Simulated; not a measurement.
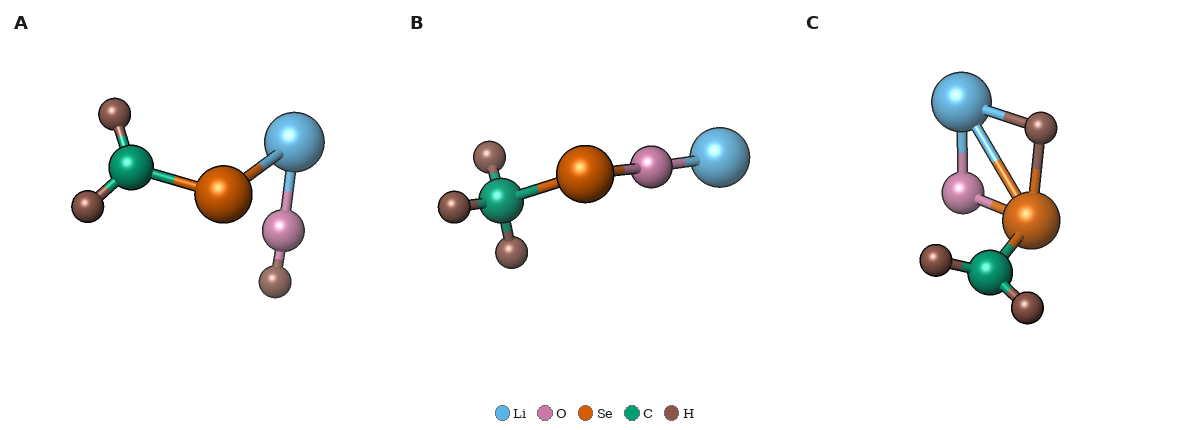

3 stationary structures of one formula. Geometries: PBE0-D4/def2-TZVP. Electronic energies: B3LYP-D4/def2-TZVPP, without zero-point energy. No frequency run is at hand to confirm each as a minimum. Each is one conformer, not always the lowest.

Question: Rank them by energy, lowest first.

Answer: B is lowest (Cs); A lies 6.7 kcal/mol above it (C1), C lies 52.6 kcal/mol above it (C1).

Timing: 3 timed runs behind this (B3LYP-D4/def2-TZVPP; inputs of 7 atoms) took 2.9 to 3.2 s of wall time each, on 2 threads of Arm Neoverse V2. The hosts were shared with other jobs. The program was a development build.
